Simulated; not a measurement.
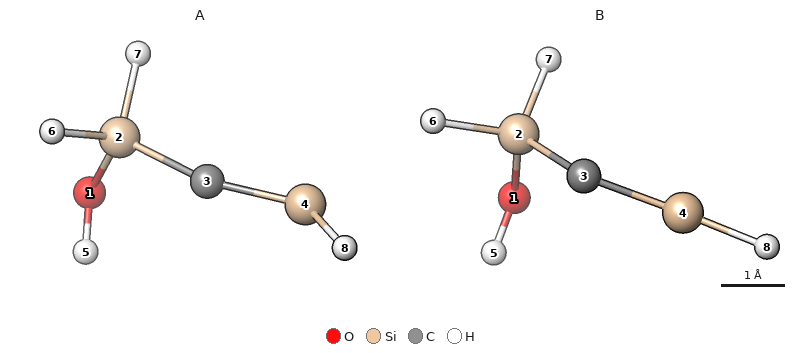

Two geometries of CH4OSi2, drawn at one scale. One is the start of a relaxation, the other its converged end. A ball-and-stick model, seen from a free direction.

These are results of an electronic-structure code, RKS PBE0-D4/def2-TZVP, not measurements. Settings: force threshold 0.005 eV/Å; at most 200 steps.

Which one is relaxed?

Structure A is the relaxed one. H8 moves most after the best rigid fit: 0.87 Å. Largest moves by element: H 0.87 Å, C 0.72 Å, Si 0.45 Å, O 0.42 Å. Near-neighbour distances that change, for instance: C3–Si4 1.701 → 1.641 Å, Si2–C3 1.876 → 1.824 Å, Si4–H8 1.459 → 1.484 Å, Si2–H6 1.473 → 1.491 Å. Bond angles that change, for instance: C3–Si4–H8 171.9° → 130.2°, Si2–C3–Si4 127.1° → 156.2°, O1–Si2–H7 98.6° → 105.0°. Among other motions, groups turn about Si2–C3 by about 25°. The energy falls by 11.8 kcal/mol in 13 accepted moves (15 points after the start). The largest force component goes from 3.1 to 0.0025 eV/Å. The line search rejected the trial steps at points 7, 9 of the run, counted from 0. The run took 56 s on 2 threads of Arm Neoverse V1 (shared host).
